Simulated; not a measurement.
**Zr3SnO8: the cell at several levels of theory**

Cell and atoms of Zr3SnO8 in the cubic fluorite host structure are relaxed in turn with PBE, r2SCAN and PBEsol. This is a trial cell built on a prototype, not taken from a measured structure, and it needn't be the compound's ground state.

Code: an electronic-structure code. PAW datasets, plane waves, zero pressure. Simulation only: spin-unpolarised, and no claim that this is the phase found in nature.

## Step 1: The structure to begin with

This is the cell as the run starts from it, not yet at rest; its lengths are not the crystal's.

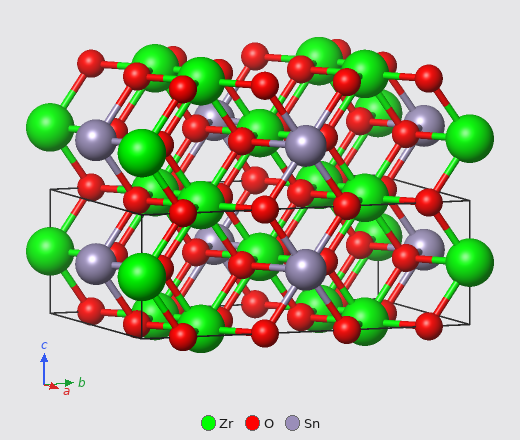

View slightly off an axis; zirconium green, oxygen red, tin purple. 1×1×2 conventional cells are drawn.

Coordinates:

```cif
data_structure
_symmetry_space_group_name_H-M 'Cmmm'
_symmetry_Int_Tables_number 65
_cell_length_a 6.9419
_cell_length_b 9.8173
_cell_length_c 3.4709
_cell_angle_alpha 90.000
_cell_angle_beta 90.000
_cell_angle_gamma 90.000
_cell_volume 236.55
loop_
_atom_site_label
_atom_site_type_symbol
_atom_site_symmetry_multiplicity
_atom_site_Wyckoff_symbol
_atom_site_fract_x
_atom_site_fract_y
_atom_site_fract_z
_atom_site_occupancy
Zr1 Zr 4 e 0.25000 0.25000 0.00000 1
O1 O 8 q 0.25000 0.87500 0.50000 1
Sn1 Sn 2 c 0.50000 0.00000 0.50000 1
O2 O 4 i 0.50000 0.62500 0.00000 1
O3 O 4 i 0.50000 0.87500 0.00000 1
Zr2 Zr 2 d 0.00000 0.00000 0.50000 1
```

## Step 2: Relaxation with PBE

input.yaml

```yaml
crystal:
  lattice:
    - [3.47093446, -4.90864258, 0.0]
    - [3.47093446, 4.90864258, 0.0]
    - [0.0, 0.0, 3.47093446]
  atoms:
    - { symbol: Zr, position: [0.0, 0.5, 0.0] }
    - { symbol: O, position: [0.375, 0.125, 0.5] }
    - { symbol: O, position: [0.125, 0.375, 0.5] }
    - { symbol: Sn, position: [0.5, 0.5, 0.5] }
    - { symbol: O, position: [0.875, 0.125, 0.0] }
    - { symbol: O, position: [0.625, 0.375, 0.0] }
    - { symbol: Zr, position: [0.0, 0.0, 0.5] }
    - { symbol: O, position: [0.375, 0.625, 0.0] }
    - { symbol: O, position: [0.125, 0.875, 0.0] }
    - { symbol: Zr, position: [0.5, 0.0, 0.0] }
    - { symbol: O, position: [0.875, 0.625, 0.5] }
    - { symbol: O, position: [0.625, 0.875, 0.5] }
kpoints:
  mp_grid: { grid: [4, 4, 6] }
hamiltonian:
  xc: pbe
scf:
  occupations: { method: fermi_dirac, width: 0.02 }
relax:
  f_tol: 0.005
  cell: {}
```

Log:

```text
Engine: dft, x86_64-unknown-linux-gnu
Pseudopotentials: kind: paw
Pseudopotential: Zr, paw, valence charge 12, recommended cutoff 420 eV (normal), Zr.paw
Pseudopotential: O, paw, valence charge 6, recommended cutoff 420 eV (normal), O.paw
Pseudopotential: Sn, paw, valence charge 14, recommended cutoff 420 eV (normal), Sn.paw
Functional definition: PBE
  parameter kappa = 0.804
  parameter beta = 0.06672455060314922
  exchange = pbe_x(kappa = kappa, mu = beta*pi^2/3)
  correlation = pbe_c(beta = beta)
Crystal: 12 atoms, lattice volume = 118.273 Å³
Basis set: ecut = 420 eV, 2309 PW (Γ), exchange–correlation on 90×90×48 points (8 copies of the dense FFT grid, shifted against one another)
Bands: 61, of which v1, the nominal top of the filled ones, is band 49 counted from 1 (48 counted from 0)
Symmetry: 8 space group operations
Space group: Cmmm (ITA 65), of the structure as read, at distance tolerance 4.9e-5 Å
k-points: 28 of 96
Non-local potential: Zr, projectors of the file, l = 0: 3, l = 1: 2, l = 2: 2, l = 3: 2
Non-local potential: O, projectors of the file, l = 0: 2, l = 1: 2, l = 2: 1
Non-local potential: Sn, projectors of the file, l = 0: 2, l = 1: 2, l = 2: 2, l = 3: 2
PAW form: soft (Blöchl's): semilocal exchange-correlation on the pseudo side does not see the compensation charge
PAW one-centre angular grid: Zr, 590 points (default); XC on 64 Gauss nodes
PAW one-centre angular grid: O, 110 points (default); XC on 64 Gauss nodes
PAW one-centre angular grid: Sn, 590 points (default); XC on 64 Gauss nodes
Initial density: superposition of atomic densities (neutral atoms: chi_scale 0, normalization atom), corrected by the library's trained network
Initial wavefunctions: pseudopotential atomic-orbital guess
Functional: x = pbe(κ = 0.804, μ = 0.2195149727645171), c = pbe(β = 0.06672455060314922)
SCF iter   1: F=—  HF=-23127.766932 eV  |F-HF|=—  |Δ(HF+E_count)|=         —  Δρ=5.44e-3  dr2=2.95e-2  ethr=1.77e-3  ⟨swp⟩=6.1  Hψ=6364  notcnv=0  defer=1
preconditioner: auto → Resta (q_TF=auto, 2.644 Å⁻¹)  ε∞=4.4  [insulator: Δε(μ)=2.528 eV  Ē_g=17.771 eV  σ=0.020 eV  W_gap=1.00  n_scr=36 (ndim 8)  ℏωp=32.7 eV  f_vac=0.019  D(μ)=0.00/eV (n_scr^D=0)  ε∞_Penn≈4.4]
SCF iter   2: F=—  HF=-23127.760955 eV  |F-HF|=—  |Δ(HF+E_count)|=   5.98e-3  Δρ=2.48e-3  dr2=4.28e-3  ethr=3.01e-5  ⟨swp⟩=2.1  Hψ=2958  notcnv=0  defer=168
SCF iter   3: F=—  HF=-23127.760865 eV  |F-HF|=—  |Δ(HF+E_count)|=   9.00e-5  Δρ=7.26e-4  dr2=3.52e-4  ethr=4.37e-6  ⟨swp⟩=2.0  Hψ=2354  notcnv=0  defer=168
SCF iter   4: F=—  HF=-23127.761035 eV  |F-HF|=—  |Δ(HF+E_count)|=   1.70e-4  Δρ=1.98e-4  dr2=3.30e-5  ethr=3.59e-7  ⟨swp⟩=2.0  Hψ=2425  notcnv=0  defer=168
SCF iter   5: F=—  HF=-23127.761010 eV  |F-HF|=—  |Δ(HF+E_count)|=   2.51e-5  Δρ=4.87e-5  dr2=2.15e-6  ethr=3.36e-8  ⟨swp⟩=2.0  Hψ=2848  notcnv=0  defer=168
SCF iter   6: F=—  HF=-23127.761011 eV  |F-HF|=—  |Δ(HF+E_count)|=   1.22e-6  Δρ=3.97e-5  dr2=1.46e-6  ethr=2.19e-9  ⟨swp⟩=2.0  Hψ=2436  notcnv=0  defer=168
SCF iter   7: F=-23127.761011 eV  HF=-23127.761011 eV  |F-HF|=1.99e-8  |Δ(HF+E_count)|=   2.61e-7  Δρ=5.99e-6  dr2=3.59e-8  ethr=1.02e-10  ⟨swp⟩=3.4  Hψ=6965  notcnv=0
SCF 1 converged in 7 iterations: F = -23127.761011 eV  dr2 = 3.59e-8
relax step   1: F+E_penalty+E_count = -23127.76101053 eV  Δ(F+E_penalty+E_count) = +0.000e0 eV  max|allowed force component| = 4.094e-1 eV/Å  Δτ_max = 0.0000 Å  P = +38.403 GPa  Ω = 118.273 Å³  (7 SCF iters, dr2 threshold 1.00e-7 eV, accepted)
[... from here on, the SCF cycles and remarks between the steps are left out ...]
relax step   2: F+E_penalty+E_count = -23129.34799779 eV  Δ(F+E_penalty+E_count) = -1.587e0 eV  max|allowed force component| = 1.826e-1 eV/Å  Δτ_max = 0.0145 Å  P = -1.113 GPa  Ω = 134.174 Å³  energy of the carried Pulay correction = -8.194e-2 eV  (8 SCF iters, dr2 threshold 1.20e-6 eV, accepted)
relax step   3: F+E_penalty+E_count = -23129.35847435 eV  Δ(F+E_penalty+E_count) = -1.048e-2 eV  max|allowed force component| = 4.965e-2 eV/Å  Δτ_max = 0.0094 Å  P = -0.173 GPa  Ω = 133.721 Å³  energy of the carried Pulay correction = -7.975e-2 eV  (6 SCF iters, dr2 threshold 1.20e-6 eV, accepted)
relax step   4: F+E_penalty+E_count = -23129.35961877 eV  Δ(F+E_penalty+E_count) = -1.144e-3 eV  max|allowed force component| = 2.844e-2 eV/Å  Δτ_max = 0.0018 Å  P = +0.035 GPa  Ω = 133.615 Å³  energy of the carried Pulay correction = -7.923e-2 eV  (4 SCF iters, dr2 threshold 8.00e-7 eV, accepted)
relax step   5: F+E_penalty+E_count = -23129.35998508 eV  Δ(F+E_penalty+E_count) = -3.663e-4 eV  max|allowed force component| = 2.102e-3 eV/Å  Δτ_max = 0.0010 Å  P = +0.012 GPa  Ω = 133.628 Å³  energy of the carried Pulay correction = -7.929e-2 eV  (5 SCF iters, dr2 threshold 2.35e-7 eV, accepted)
relax step   6: F+E_penalty+E_count = -23129.51116349 eV  Δ(F+E_penalty+E_count) = -1.512e-1 eV  max|allowed force component| = 4.421e-3 eV/Å  Δτ_max = 0.0000 Å  P = +1.644 GPa  Ω = 133.628 Å³  stress off target by 1.81e0 GPa  SCF on the basis re-selected at this cell (its energy is not comparable with the rows above)  (9 SCF iters)
relax step   7: F+E_penalty+E_count = -23129.51181458 eV  Δ(F+E_penalty+E_count) = -6.511e-4 eV  max|allowed force component| = 7.331e-3 eV/Å  Δτ_max = 0.0017 Å  P = +0.107 GPa  Ω = 134.531 Å³  energy of the carried Pulay correction = -4.438e-3 eV  (6 SCF iters, dr2 threshold 1.20e-6 eV, accepted)
relax step   8: F+E_penalty+E_count = -23129.51152759 eV  Δ(F+E_penalty+E_count) = +2.870e-4 eV  max|allowed force component| = 8.091e-4 eV/Å  Δτ_max = 0.0004 Å  P = +0.002 GPa  Ω = 134.594 Å³  energy of the carried Pulay correction = -4.758e-3 eV  (4 SCF iters, dr2 threshold 5.05e-8 eV, accepted)
relax step   9: F+E_penalty+E_count = -23129.51646603 eV  Δ(F+E_penalty+E_count) = -4.938e-3 eV  max|allowed force component| = 8.746e-4 eV/Å  Δτ_max = 0.0000 Å  P = +0.018 GPa  Ω = 134.594 Å³  stress off target by 3.39e-2 GPa  SCF on the basis re-selected at this cell (its energy is not comparable with the rows above)  (7 SCF iters)
basis re-selected at this cell: Δ(F+E_penalty+E_count) = -4.938e-3 eV, ΔP = +0.016 GPa vs the last step (what re-selecting the basis moved, of the pressure what is left beyond the Pulay correction that the steps carried, after the strain that the cell walked since its last selection, with what the two solves' SCF thresholds leave and, on support functions, any second-order correction that the steps lacked; it is no measure of the basis error at this ecutwfc). This SCF's stress stands 3.39e-2 GPa from its target on what of the cell is left free (relax.cell.stress_tol is 5.00e-2 GPa) and its largest allowed force component is 8.75e-4 eV/Å (relax.f_tol is 5.00e-3 eV/Å): within both
SCF converged after 7 iterations
Free energy (F): -23129.516466 eV
Harris-Foulkes:  -23129.516466 eV  (|F-HF|=1.46e-11)
Internal energy: -23129.516466 eV  (E = F + TS)
E sigma→0 (E₀):  -23129.516466 eV
Fermi energy:    12.728536 eV
--- Per-component energies (eV) ---
  E_band       = -225.925931
  E_kinetic    = 2599.485069
  E_local      = -4709.488357  (includes V_loc(G=0)·N_el)
  E_nonlocal   = 580.228563
  E_hartree    = 1813.254765
  E_xc         = -1462.392269
  E_vxc        = -1429.247082  (∫ρ·V_xc dr)
  E_paw        = -14269.730719  (= ΣΔE_a)
  E_vpaw       = -893.433581  (= ΣTr[D̂ρ^β])
  E_aug_tail   = 0.019774  (compensation charges beyond the density's cutoff)
  E_ewald      = -7680.893292
  E_smearing   = -0.000000  (= −TS)
  E_closure    = 0.000000  (closes the sum)
  Σ components = -23129.516466   (vs F -23129.516466, Δ=0.00e0)
--- Forces (eV/Å), atoms counted from 1 ---
  atom   1  Zr     0.00000000     0.00000000     0.00000000
  atom   2  O      0.00019584    -0.00067632     0.00000000
  atom   3  O      0.00019584     0.00067632     0.00000000
  atom   4  Sn     0.00000000     0.00000000     0.00000000
  atom   5  O      0.00000000    -0.00087463     0.00000000
  atom   6  O      0.00000000    -0.00016703     0.00000000
  atom   7  Zr     0.00000000     0.00000000     0.00000000
  atom   8  O      0.00000000     0.00016703     0.00000000
  atom   9  O      0.00000000     0.00087463     0.00000000
  atom  10  Zr     0.00000000     0.00000000     0.00000000
  atom  11  O     -0.00019584    -0.00067632     0.00000000
  atom  12  O     -0.00019584     0.00067632     0.00000000
  max |Σ_I F_I| component: 0.00e0 eV/Å
--- Stress (GPa, compression-positive) ---
        0.033884       0.000000       0.000000
        0.000000       0.023597       0.000000
        0.000000       0.000000      -0.002110
  P = ⅓ Tr σ = 0.0185 GPa (0.185 kbar)
--- Band table (eV; the first three rows and the last of 28) ---
  k-point 0: bands = ["-36.5758", "-36.4745", "-36.4656", "-15.0273", "-14.8212", "-14.7151", "-14.5239", "-14.4419", "-14.4082", "-14.3912", "-14.3900", "-14.3790", "-9.0286", "-8.9214", "-8.7489", "-8.7160", "-8.6775", "-6.8426", "-5.6455", "-5.1769", "-5.0091", "-4.7693", "-4.7265", "-4.4803", "-3.9764", "4.9279", "6.7650", "6.8357", "6.8431", "7.5304", "7.6284", "7.6527", "7.7155", "7.9026", "8.4009", "8.5663", "8.7296", "8.8958", "9.2102", "9.4517", "9.5681", "9.9206", "10.0788", "10.6662", "10.7084", "11.0030", "11.0076", "11.0507", "11.6360", "13.9013", "15.1246", "15.1597", "15.6175", "15.8964", "16.0042", "16.1311", "17.3695", "18.0490", "18.4129", "19.1480", "19.4240"]
[... 3 lines left out ...]
--- Relaxed structure (7 steps of the walk, 7 accepted, 2 SCFs on fresh bases) ---
  F+E_penalty+E_count = -23129.51646603 eV   max|allowed force component| = 8.746e-4 eV/Å   (the final SCF, on the basis selected at the relaxed cell)
  cell:  # Å, volume = 134.5944 Å³
    - [3.6509471335702046, -5.124942658824986, 0.0]
    - [3.6509471335702046, 5.124942658824986, 0.0]
    - [0.0, 0.0, 3.5966855136298714]
  atoms:
    - { symbol: Zr, position: [0.0, 0.5000000000000001, 0.0] }
    - { symbol: O, position: [0.3750070694891631, 0.1256076265052804, 0.5000000000000001] }
    - { symbol: O, position: [0.1256076265052804, 0.3750070694891631, 0.5000000000000001] }
    - { symbol: Sn, position: [0.5000000000000001, 0.5000000000000001, 0.5000000000000001] }
    - { symbol: O, position: [0.8738079391914729, 0.1261920608085273, 0.0] }
    - { symbol: O, position: [0.6246287164497889, 0.3753712835502113, 0.0] }
    - { symbol: Zr, position: [-2.3865170969256044e-21, 1.2798719583798141e-20, 0.5000000000000001] }
    - { symbol: O, position: [0.3753712835502113, 0.6246287164497889, 0.0] }
    - { symbol: O, position: [0.1261920608085273, 0.8738079391914729, 0.0] }
    - { symbol: Zr, position: [0.5000000000000001, 0.0, 0.0] }
    - { symbol: O, position: [0.8743923734947197, 0.6249929305108368, 0.5000000000000001] }
    - { symbol: O, position: [0.6249929305108368, 0.8743923734947197, 0.5000000000000001] }
```

Wall time 17 s (1 × NVIDIA H100 80GB HBM3 with 2 threads of AMD EPYC 7R13 (Zen 3), shared host); peak host memory 1.3 GiB.

Ionic steps:

| step | energy change (meV/atom) | largest force (eV/Å) | pressure (GPa) | volume (Å³/atom) |
| --- | --- | --- | --- | --- |
| 1 | 0.0 | 0.4094 | 38.40 | 9.856 |
| 2 | -132.2 | 0.1826 | -1.11 | 11.181 |
| 3 | -133.1 | 0.0496 | -0.17 | 11.143 |
| 4 | -133.2 | 0.0284 | 0.03 | 11.135 |
| 5 | -133.2 | 0.0021 | 0.01 | 11.136 |
| 6 | -145.8 | 0.0044 | 1.64 | 11.136 |
| 7 | -145.9 | 0.0073 | 0.11 | 11.211 |
| 8 | -145.9 | 0.0008 | 0.00 | 11.216 |
| 9 | -146.3 | 0.0009 | 0.02 | 11.216 |

Steps 6, 9 solve the same cell on a plane-wave basis chosen anew, so the energy can jump there without a move.

The table lists every geometry solved, with passes on a fresh basis, whose energies don't compare exactly with the rows above.

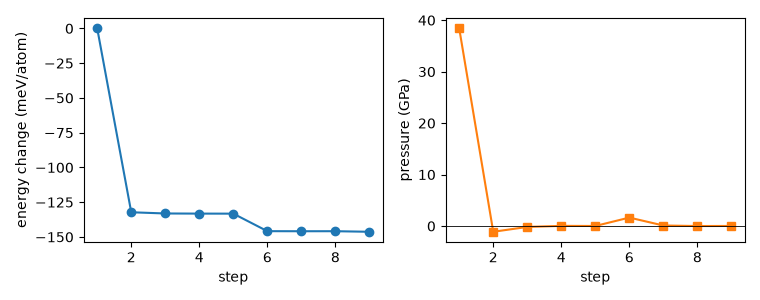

Energy and pressure along the relaxation.

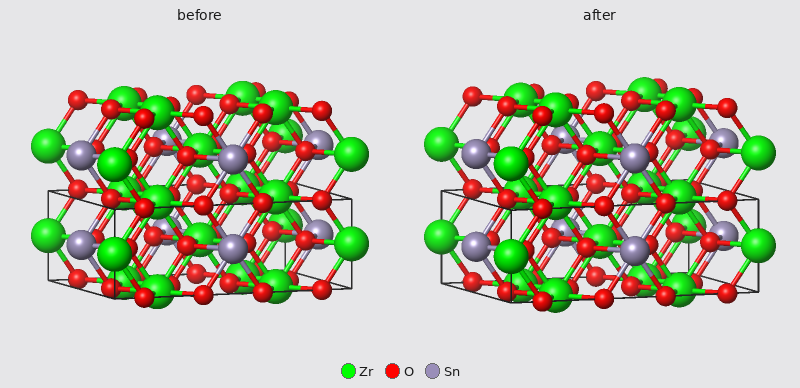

Start and end of the relaxation side by side.

|  | before | after | change |
| --- | --- | --- | --- |
| a (Å) | 6.942 | 7.302 | +5.19 % |
| b (Å) | 9.817 | 10.250 | +4.41 % |
| c (Å) | 3.471 | 3.597 | +3.62 % |
| volume (Å³/atom) | 9.856 | 11.216 | +13.80 % |
| shortest distance (Å) | 2.126 | 2.206 | +3.78 % |
| space group | Cmmm | Cmmm | same |

(Continued in part 2 of 3.)
